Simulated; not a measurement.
# Y on Pd(100): change of the work function

Aim: the work function of Pd(100) at several coverages of Y (hollow site), and the dipole that each adsorbate carries.

Program: an electronic-structure code. Level of theory: plane-wave DFT, PBEsol, built-in PAW, in the first sound run; inputs show where later runs differ. Results are calculated unless marked as measured.

## (1) The structure

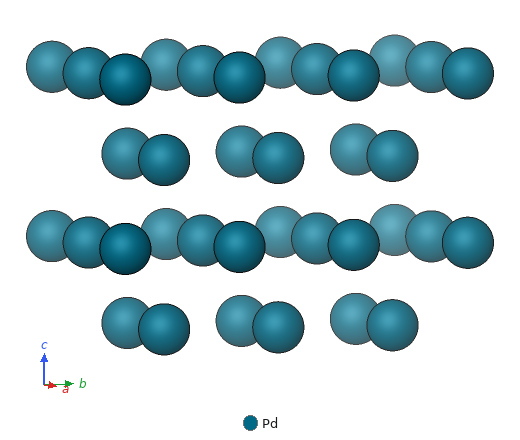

Start, viewed from the side, with the c axis up; palladium blue. 2×3×1 cells are drawn. Some periodic images of atoms are drawn too.

The cell holds 4 atoms: 4 Pd. Its edges and angles: a = 2.751 Å, b = 2.751 Å, c = 23.835 Å, α = 90.0°, β = 90.0°, γ = 90.0°. Vacuum lies along c.

## (2) The clean slab

The bare slab comes first, as the zero from which every change is counted. The two lowest layers are held at bulk places and the upper ones relax. The dipole correction removes the false field that a one-sided slab makes across the periodic vacuum, so each face gets a flat vacuum level of its own.

Contents of input.yaml:

```yaml
crystal:
  lattice:
    - [2.7506453788, 0.0, 0.0]
    - [0.0, 2.7506453788, 0.0]
    - [0.0, 0.0, 23.835]
  atoms:
    - { symbol: Pd, position: [0.5, 0.5, 0.3775959723] }
    - { symbol: Pd, position: [0.0, 0.0, 0.4591986574] }
    - { symbol: Pd, position: [0.5, 0.5, 0.5408013426] }
    - { symbol: Pd, position: [0.0, 0.0, 0.6224040277] }
kpoints:
  mp_grid: { grid: [11, 11, 1] }
hamiltonian:
  xc: pbesol
scf:
  occupations: { method: fermi_dirac, width: 0.1 }
  convergence: { dr2_threshold: 1.0e-08 }
efield:
  axis: 3
  dipole_correction: true
  ramp_position: 0.97
  ramp_width: 0.06
relax:
  f_tol: 0.02
  max_steps: 60
  constraints: [{ sites: [0, 1] }]
output:
  write_potential: true
  write_density: true
  volumetric_format: npy
```

Run with:

```sh
> dft run input.yaml --threads 4 --pin off --max-ram 12288MiB --backend cpu --events-out ev --progress --plain --runs-dir out
```

Numbers of over 12 decimals in the logs are rounded to 6 here.

Output:

```text
Engine: dft, aarch64-unknown-linux-gnu
Pseudopotentials: kind: paw
Pseudopotential: Pd, paw, valence charge 18, recommended cutoff 420 eV (normal), Pd.paw
Functional definition: PBEsol
  exchange = pbesol_x
  correlation = pbesol_c
Crystal: 4 atoms, lattice volume = 180.337 Å³
Basis set: ecut = 420 eV, 3579 PW (Γ), exchange–correlation on 40×40×320 points (8 copies of the dense FFT grid, shifted against one another)
Bands: 44, of which v1, the nominal top of the filled ones, is band 36 counted from 1 (35 counted from 0)
Symmetry: 8 space group operations
k-points: 21 of 121
Non-local potential: Pd, projectors of the file, l = 0: 2, l = 1: 2, l = 2: 2, l = 3: 1
PAW form: soft (Blöchl's): semilocal exchange-correlation on the pseudo side does not see the compensation charge
PAW frozen core: Pd, regenerated for the run's functional, and the local potential with it (the file was generated under x = pbe(κ = 0.804, μ = 0.219515), c = pbe(β = 0.066725))
PAW one-centre angular grid: Pd, 590 points (default); XC on 64 Gauss nodes
Initial density: superposition of atomic densities (neutral atoms: chi_scale 0, normalization atom), corrected by the library's trained network
Initial wavefunctions: pseudopotential atomic-orbital guess
Functional: x = pbesol(κ = 0.804, μ = 0.123457), c = pbesol(β = 0.046)
SCF iter   1: F=—  HF=-27624.940933 eV  |F-HF|=—  |Δ(HF+E_count)|=         —  Δρ=1.12e-2  dr2=9.31e-1  ethr=1.77e-3  p=0.000 e·Å  D=1.08e-13 V/Å  ΔV_dip=-0.00 eV  dr2_dipole=1.63e-7  V_vac-E_F(+/−)=4.81/4.81 eV  ⟨swp⟩=9.0  Hψ=4288  notcnv=0  defer=10
efield: sawtooth ramp at fractional position 0.9700 (set: `efield.ramp_position`, or a place that a band, a saddle search or an elastic batch's reference lends), width 0.0600; the density the first Hamiltonian is built on has a dipole p = 0.000 e·Å; the dipole correction subtracts the counter field D = 1.08e-13 V/Å, which shifts the + side's vacuum level by -0.00 eV against the − side's; the planar-averaged density in the ramp window peaks in size at 7.1e-6 e/Å³
preconditioner: auto → LDOS  [metal: Δε(μ)=0.005 eV  Ē_g=7.024 eV  σ=0.100 eV  W_gap=0.01  n_scr=28 (ndim 8)  ℏωp=17.5 eV  f_vac=0.617  D(μ)=8.24/eV (n_scr^D=72)  β→1.0]
SCF iter   2: F=—  HF=-27624.913954 eV  |F-HF|=—  |Δ(HF+E_count)|=   2.70e-2  Δρ=9.93e-3  dr2=2.17e-1  ethr=1.29e-3  p=0.000 e·Å  D=1.48e-5 V/Å  ΔV_dip=-0.00 eV  dr2_dipole=3.61e-7  V_vac-E_F(+/−)=5.26/5.26 eV  ⟨swp⟩=3.0  Hψ=1589  notcnv=0  defer=26
SCF iter   3: F=—  HF=-27624.889187 eV  |F-HF|=—  |Δ(HF+E_count)|=   2.48e-2  Δρ=3.51e-3  dr2=9.78e-2  ethr=3.01e-4  p=0.000 e·Å  D=2.71e-6 V/Å  ΔV_dip=-0.00 eV  dr2_dipole=4.24e-8  V_vac-E_F(+/−)=5.13/5.13 eV  ⟨swp⟩=2.0  Hψ=1383  notcnv=0  defer=26
SCF iter   4: F=—  HF=-27624.886082 eV  |F-HF|=—  |Δ(HF+E_count)|=   3.11e-3  Δρ=8.57e-4  dr2=2.30e-3  ethr=1.36e-4  p=0.000 e·Å  D=3.38e-6 V/Å  ΔV_dip=-0.00 eV  dr2_dipole=1.06e-8  V_vac-E_F(+/−)=5.21/5.21 eV  ⟨swp⟩=1.8  Hψ=934  notcnv=0  defer=26
SCF iter   5: F=—  HF=-27624.886265 eV  |F-HF|=—  |Δ(HF+E_count)|=   1.83e-4  Δρ=3.27e-4  dr2=2.90e-4  ethr=3.19e-6  p=0.000 e·Å  D=2.05e-6 V/Å  ΔV_dip=-0.00 eV  dr2_dipole=1.83e-9  V_vac-E_F(+/−)=5.22/5.22 eV  ⟨swp⟩=2.0  Hψ=1391  notcnv=0  defer=26
SCF iter   6: F=—  HF=-27624.886338 eV  |F-HF|=—  |Δ(HF+E_count)|=   7.39e-5  Δρ=6.45e-5  dr2=6.96e-6  ethr=4.03e-7  p=-0.000 e·Å  D=-3.49e-8 V/Å  ΔV_dip=0.00 eV  dr2_dipole=4.15e-12  V_vac-E_F(+/−)=5.22/5.22 eV  ⟨swp⟩=2.0  Hψ=1266  notcnv=0  defer=26
SCF iter   7: F=—  HF=-27624.886394 eV  |F-HF|=—  |Δ(HF+E_count)|=   5.60e-5  Δρ=1.93e-5  dr2=7.74e-7  ethr=9.66e-9  p=0.000 e·Å  D=2.79e-7 V/Å  ΔV_dip=-0.00 eV  dr2_dipole=7.44e-12  V_vac-E_F(+/−)=5.22/5.22 eV  ⟨swp⟩=2.3  Hψ=1531  notcnv=0  defer=26
SCF iter   8: F=—  HF=-27624.886395 eV  |F-HF|=—  |Δ(HF+E_count)|=   9.25e-7  Δρ=8.72e-6  dr2=3.63e-7  ethr=1.08e-9  p=-0.000 e·Å  D=-2.20e-7 V/Å  ΔV_dip=0.00 eV  dr2_dipole=1.13e-12  V_vac-E_F(+/−)=5.21/5.21 eV  ⟨swp⟩=2.7  Hψ=1579  notcnv=0  defer=26
SCF iter   9: F=—  HF=-27624.886395 eV  |F-HF|=—  |Δ(HF+E_count)|=   3.61e-8  Δρ=3.93e-6  dr2=3.49e-8  ethr=5.04e-10  p=0.000 e·Å  D=8.52e-8 V/Å  ΔV_dip=-0.00 eV  dr2_dipole=1.18e-15  V_vac-E_F(+/−)=5.21/5.21 eV  ⟨swp⟩=2.0  Hψ=1332  notcnv=0  defer=26
SCF iter  10: F=-27624.886395 eV  HF=-27624.886395 eV  |F-HF|=3.66e-9  |Δ(HF+E_count)|=   5.09e-9  Δρ=7.55e-7  dr2=9.64e-10  ethr=1.39e-11  p=0.000 e·Å  D=2.38e-8 V/Å  ΔV_dip=-0.00 eV  dr2_dipole=1.60e-13  V_vac-E_F(+/−)=5.21/5.21 eV  ⟨swp⟩=9.8  Hψ=6326  notcnv=0
SCF 1 converged in 10 iterations: F = -27624.886395 eV  dr2 = 9.64e-10
  greatest PAW one-centre occupation: 0.999 electrons in one spin orbital (limit 2), on the Pd atom at site 3 (counted from 0), in its partial waves of l = 0
relax step   1: F+E_penalty+E_count = -27624.88639536 eV  Δ(F+E_penalty+E_count) = +0.000e0 eV  max|allowed force component| = 2.690e-1 eV/Å  Δτ_max = 0.0000 Å  (10 SCF iters, accepted)
Initial density: handed on by an earlier stage of this run
Initial wavefunctions: those handed on with the density
iter 1 solved again at ethr=8.92e-4 eV; its pass at ethr=3.10e-3 eV (dr2=6.42e-1 eV) is discarded
SCF iter   1: F=—  HF=-27624.923388 eV  |F-HF|=—  |Δ(HF+E_count)|=         —  Δρ=9.00e-3  dr2=5.37e-1  ethr=8.92e-4  p=-0.000 e·Å  D=-3.14e-7 V/Å  ΔV_dip=0.00 eV  dr2_dipole=1.13e-1  V_vac-E_F(+/−)=5.17/5.17 eV  ⟨swp⟩=1.0  Hψ=3288  notcnv=0  defer=26
efield: sawtooth ramp at fractional position 0.9700 (set: `efield.ramp_position`, or a place that a band, a saddle search or an elastic batch's reference lends), width 0.0600; the density the first Hamiltonian is built on has a dipole p = -0.000 e·Å; the dipole correction subtracts the counter field D = -3.14e-7 V/Å, which shifts the + side's vacuum level by +0.00 eV against the − side's; the planar-averaged density in the ramp window peaks in size at 1.1e-6 e/Å³
preconditioner: auto → LDOS  [metal: Δε(μ)=0.023 eV  Ē_g=7.237 eV  σ=0.100 eV  W_gap=0.06  n_scr=28 (ndim 8)  ℏωp=17.5 eV  f_vac=0.620  D(μ)=7.98/eV (n_scr^D=72)  β→1.0]
SCF iter   2: F=—  HF=-27624.919607 eV  |F-HF|=—  |Δ(HF+E_count)|=   3.78e-3  Δρ=5.33e-3  dr2=1.88e-1  ethr=7.46e-4  p=-0.010 e·Å  D=-1.02e-2 V/Å  ΔV_dip=0.24 eV  dr2_dipole=3.86e-2  V_vac-E_F(+/−)=5.45/5.21 eV  ⟨swp⟩=2.1  Hψ=1402  notcnv=0  defer=26
SCF iter   3: F=—  HF=-27624.895070 eV  |F-HF|=—  |Δ(HF+E_count)|=   2.45e-2  Δρ=1.78e-3  dr2=2.34e-2  ethr=2.61e-4  p=0.000 e·Å  D=1.36e-4 V/Å  ΔV_dip=-0.00 eV  dr2_dipole=4.69e-3  V_vac-E_F(+/−)=5.20/5.21 eV  ⟨swp⟩=2.1  Hψ=1428  notcnv=0  defer=26
[...]
SCF iter  10: F=—  HF=-27624.893848 eV  |F-HF|=—  |Δ(HF+E_count)|=   3.11e-7  Δρ=3.47e-6  dr2=5.66e-8  ethr=2.55e-10  p=0.000 e·Å  D=1.49e-4 V/Å  ΔV_dip=-0.00 eV  dr2_dipole=4.00e-11  V_vac-E_F(+/−)=5.20/5.21 eV  ⟨swp⟩=2.1  Hψ=1167  notcnv=0  defer=26
SCF iter  11: F=—  HF=-27624.893848 eV  |F-HF|=—  |Δ(HF+E_count)|=   4.85e-8  Δρ=2.14e-6  dr2=1.43e-8  ethr=7.86e-11  p=0.000 e·Å  D=1.52e-4 V/Å  ΔV_dip=-0.00 eV  dr2_dipole=2.13e-13  V_vac-E_F(+/−)=5.20/5.21 eV  ⟨swp⟩=1.6  Hψ=1042  notcnv=0  defer=26
SCF iter  12: F=-27624.893848 eV  HF=-27624.893848 eV  |F-HF|=1.59e-9  |Δ(HF+E_count)|=   1.08e-8  Δρ=7.16e-7  dr2=2.67e-9  ethr=1.39e-11  p=0.000 e·Å  D=1.51e-4 V/Å  ΔV_dip=-0.00 eV  dr2_dipole=5.56e-10  V_vac-E_F(+/−)=5.20/5.21 eV  ⟨swp⟩=9.1  Hψ=5779  notcnv=0
SCF 2 converged in 12 iterations: F = -27624.893848 eV  dr2 = 2.67e-9
relax step   2: F+E_penalty+E_count = -27624.89384785 eV  Δ(F+E_penalty+E_count) = -7.452e-3 eV  max|allowed force component| = 1.232e-1 eV/Å  Δτ_max = 0.1084 Å  (12 SCF iters, accepted)
SCF iter   1: F=—  HF=-27624.897301 eV  |F-HF|=—  |Δ(HF+E_count)|=         —  Δρ=2.13e-3  dr2=2.18e-2  ethr=5.67e-4  p=0.000 e·Å  D=1.51e-4 V/Å  ΔV_dip=-0.00 eV  dr2_dipole=3.58e-3  V_vac-E_F(+/−)=5.21/5.22 eV  ⟨swp⟩=3.1  Hψ=1827  notcnv=0  defer=24
efield: sawtooth ramp at fractional position 0.9700 (set: `efield.ramp_position`, or a place that a band, a saddle search or an elastic batch's reference lends), width 0.0600; the density the first Hamiltonian is built on has a dipole p = 0.000 e·Å; the dipole correction subtracts the counter field D = 1.51e-4 V/Å, which shifts the + side's vacuum level by -0.00 eV against the − side's; the planar-averaged density in the ramp window peaks in size at 2.2e-6 e/Å³
preconditioner: auto → LDOS  [metal: Δε(μ)=0.014 eV  Ē_g=7.299 eV  σ=0.100 eV  W_gap=0.04  n_scr=28 (ndim 8)  ℏωp=17.5 eV  f_vac=0.620  D(μ)=8.13/eV (n_scr^D=72)  β→1.0]
SCF iter   2: F=—  HF=-27624.897366 eV  |F-HF|=—  |Δ(HF+E_count)|=   6.51e-5  Δρ=1.47e-3  dr2=1.39e-2  ethr=3.03e-5  p=0.003 e·Å  D=3.10e-3 V/Å  ΔV_dip=-0.07 eV  dr2_dipole=2.92e-3  V_vac-E_F(+/−)=5.14/5.21 eV  ⟨swp⟩=2.0  Hψ=1631  notcnv=0  defer=24
SCF iter   3: F=—  HF=-27624.895435 eV  |F-HF|=—  |Δ(HF+E_count)|=   1.93e-3  Δρ=4.10e-4  dr2=1.77e-3  ethr=1.93e-5  p=0.000 e·Å  D=3.06e-4 V/Å  ΔV_dip=-0.01 eV  dr2_dipole=4.56e-4  V_vac-E_F(+/−)=5.20/5.21 eV  ⟨swp⟩=2.0  Hψ=1362  notcnv=0  defer=24
SCF iter   4: F=—  HF=-27624.895399 eV  |F-HF|=—  |Δ(HF+E_count)|=   3.57e-5  Δρ=2.11e-4  dr2=1.35e-4  ethr=2.46e-6  p=0.000 e·Å  D=1.42e-4 V/Å  ΔV_dip=-0.00 eV  dr2_dipole=2.89e-6  V_vac-E_F(+/−)=5.21/5.21 eV  ⟨swp⟩=2.1  Hψ=1289  notcnv=0  defer=24
SCF iter   5: F=—  HF=-27624.895375 eV  |F-HF|=—  |Δ(HF+E_count)|=   2.44e-5  Δρ=4.78e-5  dr2=1.39e-5  ethr=1.88e-7  p=0.000 e·Å  D=1.24e-4 V/Å  ΔV_dip=-0.00 eV  dr2_dipole=1.55e-6  V_vac-E_F(+/−)=5.21/5.21 eV  ⟨swp⟩=2.2  Hψ=1378  notcnv=0  defer=24
SCF iter   6: F=—  HF=-27624.895420 eV  |F-HF|=—  |Δ(HF+E_count)|=   4.53e-5  Δρ=2.61e-5  dr2=3.91e-6  ethr=1.93e-8  p=0.000 e·Å  D=1.06e-4 V/Å  ΔV_dip=-0.00 eV  dr2_dipole=2.32e-8  V_vac-E_F(+/−)=5.21/5.21 eV  ⟨swp⟩=2.0  Hψ=1226  notcnv=0  defer=24
SCF iter   7: F=—  HF=-27624.895412 eV  |F-HF|=—  |Δ(HF+E_count)|=   8.09e-6  Δρ=1.34e-5  dr2=1.21e-6  ethr=5.43e-9  p=0.000 e·Å  D=1.18e-4 V/Å  ΔV_dip=-0.00 eV  dr2_dipole=4.51e-10  V_vac-E_F(+/−)=5.21/5.21 eV  ⟨swp⟩=1.5  Hψ=983  notcnv=0  defer=24
SCF iter   8: F=—  HF=-27624.895412 eV  |F-HF|=—  |Δ(HF+E_count)|=   8.61e-8  Δρ=4.38e-6  dr2=1.25e-7  ethr=1.68e-9  p=0.000 e·Å  D=1.30e-4 V/Å  ΔV_dip=-0.00 eV  dr2_dipole=8.65e-9  V_vac-E_F(+/−)=5.21/5.21 eV  ⟨swp⟩=1.3  Hψ=909  notcnv=0  defer=24
SCF iter   9: F=—  HF=-27624.895412 eV  |F-HF|=—  |Δ(HF+E_count)|=   1.18e-7  Δρ=1.53e-6  dr2=1.01e-8  ethr=1.74e-10  p=0.000 e·Å  D=1.28e-4 V/Å  ΔV_dip=-0.00 eV  dr2_dipole=6.98e-10  V_vac-E_F(+/−)=5.21/5.21 eV  ⟨swp⟩=1.8  Hψ=1077  notcnv=0  defer=24
SCF iter  10: F=-27624.895412 eV  HF=-27624.895412 eV  |F-HF|=6.72e-9  |Δ(HF+E_count)|=   4.30e-8  Δρ=6.45e-7  dr2=1.72e-9  ethr=1.39e-11  p=0.000 e·Å  D=1.26e-4 V/Å  ΔV_dip=-0.00 eV  dr2_dipole=1.25e-11  V_vac-E_F(+/−)=5.21/5.21 eV  ⟨swp⟩=9.0  Hψ=5612  notcnv=0
SCF 3 converged in 10 iterations: F = -27624.895412 eV  dr2 = 1.72e-9
relax step   3: F+E_penalty+E_count = -27624.89541214 eV  Δ(F+E_penalty+E_count) = -1.564e-3 eV  max|allowed force component| = 4.191e-3 eV/Å  Δτ_max = 0.0300 Å  (10 SCF iters, accepted)
NSCF: frozen V_eff on 21 k-points
the band table was solved once a step of the walk had ended and its energy, with any forces and stress, was formed, with the checks that follow a solve (5291 applications of the Hamiltonian). They found nothing against the state; the energy, forces and stress were not computed again (output.eigenvalues in the input reference)
WARN: The input density's exchange-correlation potential varies sharply where the density is thin. Do not read a vacuum level from v_tot or v_xc, or from such a field of the output density. On a cell that repeats whose density bears no net charge and no dipole along the vacuum's axis use v_es (v_loc + v_h of the components); under efield.dipole_correction with no amplitude use v_es + v_field, which holds any external [...]
SCF converged after 10 iterations
Free energy (F): -27624.895412 eV
Harris-Foulkes:  -27624.895412 eV  (|F-HF|=6.72e-9)
Internal energy: -27624.640001 eV  (E = F + TS)
E sigma→0 (E₀):  -27624.767707 eV
Entropy (-TS):   -0.255411 eV (-63.853 meV/atom)
Fermi energy:    2.949306 eV
Dipole field:    D = 0.000131 V/Å  (p = 0.000130 e·Å, saw-weighted, corrected)
Work function:   Φ+ = 5.2069 eV   Φ− = 5.2100 eV
Levels:          The Fermi level and band energies are counted from a zero that moves with the ramp; work functions are not
--- Per-component energies (eV) ---
  E_band       = -1744.865633
  E_kinetic    = 2052.579945
  E_local      = -122395.742010  (includes V_loc(G=0)·N_el)
  E_nonlocal   = 879.104741
  E_hartree    = 59939.956080
  E_xc         = -667.570051
  E_vxc        = -840.392540  (∫ρ·V_xc dr)
  E_paw        = -14740.582390  (= ΣΔE_a)
  E_vpaw       = -1320.326790  (= ΣTr[D̂ρ^β])
  E_aug_tail   = 0.000908  (compensation charges beyond the density's cutoff)
  E_efield     = 0.000000  (sawtooth field / dipole correction)
  E_vefield    = 0.000250  (∫n·V_field dr)
  E_ewald      = 47306.402681
  E_core_change = 1.210096  (= ΣΔE_core)
  E_smearing   = -0.255411  (= −TS)
  E_closure    = -0.000000  (closes the sum)
  Σ components = -27624.895412   (vs F -27624.895412, Δ=0.00e0)
--- Forces (eV/Å), atoms counted from 1 ---
  atom   1  Pd    -0.00000000     0.00000000     0.26155785
  atom   2  Pd     0.00000000     0.00000000    -0.26246850
  atom   3  Pd     0.00000000     0.00000000    -0.00328616
  atom   4  Pd     0.00000000     0.00000000     0.00419135
  max |Σ_I F_I| component: 5.46e-6 eV/Å
--- Band table (eV; the first three rows and the last of 21) ---
  k-point 0: bands = [... 32 lower, 2.2768, 2.3480, 2.3480, 2.7761, 2.9406, 3.0551, 3.0551, 4.0958, ... 4 higher]
  k-point 1: bands = [... 32 lower, 2.0819, 2.1700, 2.5429, 2.6378, 2.7955, 2.8623, 3.0992, 4.5355, ... 4 higher]
  k-point 2: bands = [... 32 lower, 1.8143, 1.9334, 2.4336, 2.4632, 2.8648, 3.0845, 3.1889, 5.4151, ... 4 higher]
  k-point 20: bands = [... 32 lower, 3.0017, 3.0912, 3.3902, 3.4638, 6.7386, 7.5912, 9.0314, 9.9635, ... 4 higher]
--- Relaxed structure (3 steps of the walk, 3 accepted, 0 SCFs on fresh bases) ---
  F+E_penalty+E_count = -27624.89541214 eV   max|allowed force component| = 4.191e-3 eV/Å
  atoms:
    - { symbol: Pd, position: [0.5, 0.5, 0.377596] }
    - { symbol: Pd, position: [0.0, 0.0, 0.459199] }
    - { symbol: Pd, position: [0.5, 0.5, 0.539633] }
    - { symbol: Pd, position: [0, 0.0, 0.619115] }
```

It took 15 s on 4 threads of Arm Neoverse V1, shared host; peak memory 0.5 GiB; 58 s of CPU time.

Relaxation path:

```tsv
step	energy less that of the first step (eV)	largest force component (eV/Å)
1	0.0000	0.2690
2	-0.0075	0.1232
3	-0.0090	0.0042
```

The run keeps the 8 symmetry operations that it works with, so distortions that break them were not tested.

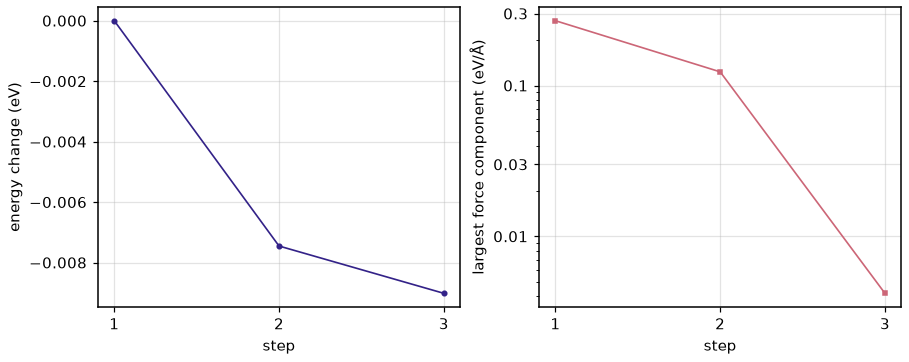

Energy and largest force along the relaxation.

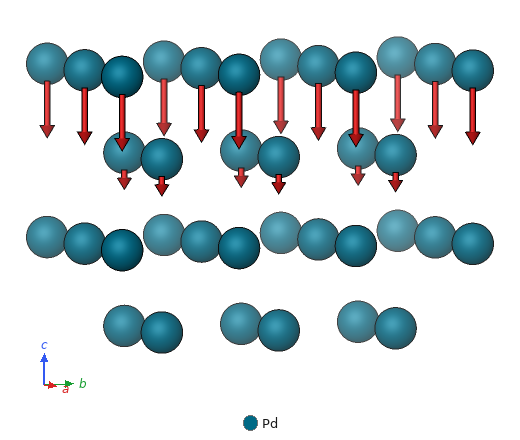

Displacements in the relaxation, exaggerated; the longest in the cell stands for 0.08 Å. 2×3×1 cells are drawn. Some periodic images of atoms are drawn too.

The atoms that moved most (Å):

```tsv
atom	dx	dy	dz	length
Pd4	0.000	0.000	-0.078	0.078
Pd3	0.000	0.000	-0.028	0.028
```

Final coordinates:

```xyz
4
Lattice="2.7506 0.0000 0.0000 0.0000 2.7506 0.0000 0.0000 0.0000 23.8350" Properties=species:S:1:pos:R:3
Pd    1.3753    1.3753    9.0000
Pd    0.0000    0.0000   10.9450
Pd    1.3753    1.3753   12.8622
Pd    0.0000    0.0000   14.7566
```

This step gave:

- energy at zero smearing: -27624.7677 eV
- work function, upper face: 5.207 eV
- dipole along the normal: 1.30e-4 e·Å

Running mean over 1.945 Å of the planar mean; the ramp of the sawtooth is left out. The electron's electrostatic potential energy less the Fermi level by z:

```tsv
z (Å)	electron's electrostatic potential energy less the Fermi level (eV)
4	5.21
6	5.17
8	-1.58
10	-8.40
12	-8.89
14	-8.90
16	0.809
18	5.19
20	5.21
```

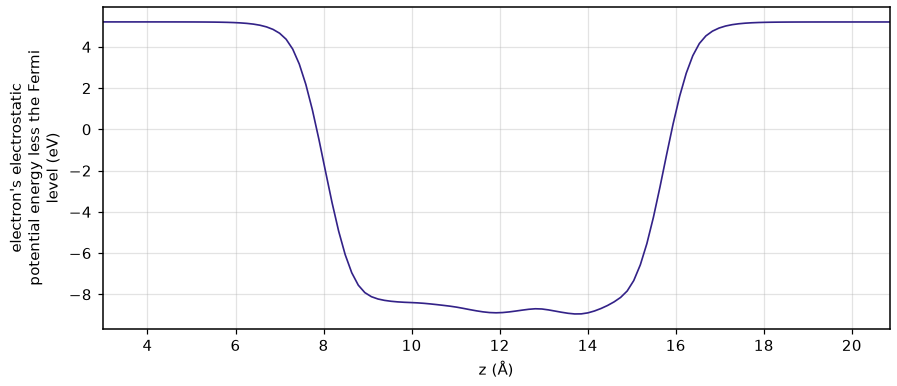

Electron's electrostatic potential energy less the Fermi level against z.

The relaxation took 3 steps and lowered the energy by 0.0090 eV; the largest force on the free atoms ends at 0.0042 eV/Å.

The work function of the upper face is 5.21 eV.

(Continued in part 2 of 5.)

[Logs are printed without paths, hosts, clocks, repeated set-up lines and the standing remarks that a program may print on its own settings, such as how far it seeks lower states.]

[Hosts, paths, dates, database ids (printed as entryN), source tags and the programs' standing remarks are cut or masked in the printed files.]

[Maps of the electrostatic potential energy from the program leave out the sawtooth potential of an applied field or a dipole correction, so their vacuum need not be flat; planar profiles and work functions include it.]
